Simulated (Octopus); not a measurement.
# C2H2N (SMILES [CH2]C#N): a chain of runs

Aim: energy and forces (UPZ81 LDA), then the polarisability (UPZ81 LDA) of C2H2N. 

The calculation is run with Octopus 16.4.

6 further runs of the same task are left out: 6 set aside as unsound or not needed.

## (1) The molecule

The species is C2H2N (5 atoms), meant as a doublet with charge 0. SMILES: `[CH2]C#N`. The shape is that of a PBE0-D4/def2-TZVP optimisation.

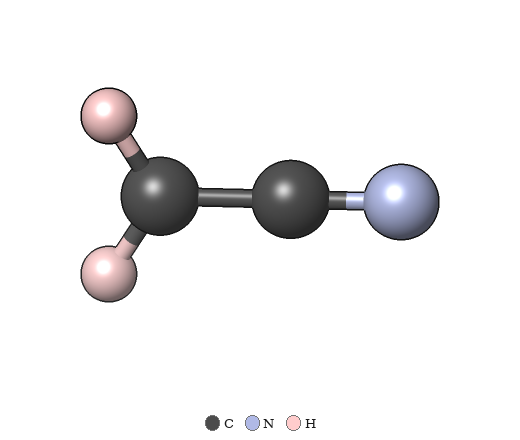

The structure, seen from a chosen angle (carbon dark grey, nitrogen light blue, hydrogen pink).

## (2) Energy and gradient at UPZ81 LDA (scalar, in the pseudopotentials, pseudodojo_pbesol potentials, box margin 3.49998 angstrom, extra states 0, grid spacing 0.189975 angstrom, mix field default) (run 1)

File geometry.xyz:

```xyz
5

C     -0.313880     0.356740    -0.309160
C      0.448120    -0.509260     0.441340
N      1.093020    -1.242160     1.076540
H     -1.167080    -0.012360    -0.861360
H     -0.060180     1.407040    -0.347360
```

Command:

```bash
$ OMP_NUM_THREADS=1 octopus > gs.log
```

Output:

```text
Version                : 16.4
************************** Calculation Mode **************************
Input: [CalculationMode = gs]
Input: [SpinComponents = polarized]
******************************* Space ********************************
Octopus will run in 3 dimension(s).
Octopus will treat the system as periodic in 0 dimension(s).
Input: [AllElectronType = no]
Input: [PseudopotentialSet = pseudodojo_pbesol]
Reading Coordinates from geometry.xyz
****************************** Species *******************************
  Species 'C'
    type             : pseudopotential
    file format      : UPF2
    valence charge   : 4.0
    atomic number    :   6
    form on file     : kleinman-bylander
    lmax             : 1
    llocal           : -1
    projectors per l : 2
    total projectors : 4
    application form : kleinman-bylander
    orbitals         :  4
    bound orbitals   :  4
  Species 'N'
    type             : pseudopotential
    file format      : UPF2
    valence charge   : 5.0
    atomic number    :   7
    form on file     : kleinman-bylander
    lmax             : 1
    llocal           : -1
    projectors per l : 2
    total projectors : 4
    application form : kleinman-bylander
    orbitals         :  4
    bound orbitals   :  4
  Species 'H'
    type             : pseudopotential
    file format      : UPF2
[... 33 lines left out ...]
** Warning:
[... 89 lines left out ...]
Converged eigenvectors: 0
#  State  Spin  Eigenvalue [eV]  Occupation    Error
[... 18 lines left out ...]
Converged eigenvectors: 0
#  State  Spin  Eigenvalue [eV]  Occupation    Error
[... 73 lines left out ...]
Converged eigenvectors: 0
#  State  Spin  Eigenvalue [eV]  Occupation    Error
      1    up      -23.193364    1.000000   ( 3.2E-08)
      1    dn      -22.898754    1.000000   ( 2.1E-08)
      2    up      -19.462420    1.000000   ( 3.8E-08)
[... 12 lines of this table left out ...]
      8    dn       -5.205518    0.000000   ( 1.6E-08)
                                                                 ^
Total Magnetic Moment:
 mz =   1.000000
Local Magnetic Moments (sphere radius [A] =   0.541):
 Ion                    mz
   1         C       0.165632
   2         C      -0.023395
   3         N       0.135615
   4         H      -0.002131
   5         H      -0.002677
*********************** SCF CYCLE ITER #   22 ************************
 etot  = -6.36622490E+02 abs_ev   =  6.66E-06 rel_ev   =  3.40E-08
 ediff =        3.46E-07 abs_dens =  3.76E-07 rel_dens =  2.51E-08
Converged eigenvectors: 1
#  State  Spin  Eigenvalue [eV]  Occupation    Error
      1    up      -23.193363    1.000000   ( 9.6E-09)
      1    dn      -22.898754    1.000000   ( 1.6E-08)
      2    up      -19.462419    1.000000   ( 1.1E-08)
[... 12 lines of this table left out ...]
      8    dn       -5.205519    0.000000   ( 1.2E-08)
                                                                 ^
Total Magnetic Moment:
 mz =   1.000000
Local Magnetic Moments (sphere radius [A] =   0.541):
 Ion                    mz
   1         C       0.165632
   2         C      -0.023395
   3         N       0.135615
   4         H      -0.002131
   5         H      -0.002677
Info: SCF converged in   22 iterations
** Warning:
**   Some of the states are not fully converged!
Info: Number of matrix-vector products:       3381
Octopus emitted 2 warnings.
```

Run time: 15 s. Hardware: 1 thread of Intel Xeon Platinum 8375C at 2.90GHz (Ice Lake), shared host; peak memory 0.087 GiB.

## (3) The response to a field at UPZ81 LDA (scalar, in the pseudopotentials, pseudodojo_pbesol potentials, box margin 3.49998 angstrom, extra states 0, frequencies ev (0) eV, grid spacing 0.189975 angstrom) (run 2)

geometry.xyz is that of step 2.

Command:

```bash
$ OMP_NUM_THREADS=1 octopus > em_resp.log
```

Output:

```text
Version                : 16.4
************************** Calculation Mode **************************
Input: [CalculationMode = em_resp]
Input: [SpinComponents = polarized]
******************************* Space ********************************
Octopus will run in 3 dimension(s).
Octopus will treat the system as periodic in 0 dimension(s).
Input: [AllElectronType = no]
Input: [PseudopotentialSet = pseudodojo_pbesol]
Reading Coordinates from geometry.xyz
****************************** Species *******************************
  Species 'C'
    type             : pseudopotential
    file format      : UPF2
    valence charge   : 4.0
    atomic number    :   6
    form on file     : kleinman-bylander
    lmax             : 1
    llocal           : -1
    projectors per l : 2
    total projectors : 4
    application form : kleinman-bylander
    orbitals         :  4
    bound orbitals   :  4
  Species 'N'
    type             : pseudopotential
    file format      : UPF2
    valence charge   : 5.0
    atomic number    :   7
    form on file     : kleinman-bylander
    lmax             : 1
    llocal           : -1
    projectors per l : 2
    total projectors : 4
    application form : kleinman-bylander
    orbitals         :  4
    bound orbitals   :  4
  Species 'H'
    type             : pseudopotential
    file format      : UPF2
[... 33 lines left out ...]
** Warning:
[... 53 lines left out ...]
** Warning:
[... 11 lines left out ...]
** Warning:
[... 9 lines left out ...]
** Warning:
[... 1 line left out ...]
** Warning:
[... 1 line left out ...]
** Warning:
[... 408 lines left out ...]
Info: SCF for response converged in   25 iterations.
[... 2 lines left out ...]
Octopus emitted 4 warnings.
[... 3 lines left out ...]
  or contact the octopus developers for details.
```

Wall time 51 s (1 thread of Intel Xeon Platinum 8375C at 2.90GHz (Ice Lake), shared host); peak memory 0.12 GiB.

## (4) What came out

| quantity | value |
| --- | --- |
| run 1, UPZ81 LDA: total energy | -23.39544 Eh |
| run 1, UPZ81 LDA: dipole moment | 3.46 D |
| run 1, UPZ81 LDA: HOMO energy (highest over α and β) | -6.36 eV |
| run 2, UPZ81 LDA: mean static polarisability | 30.7 bohr³ |
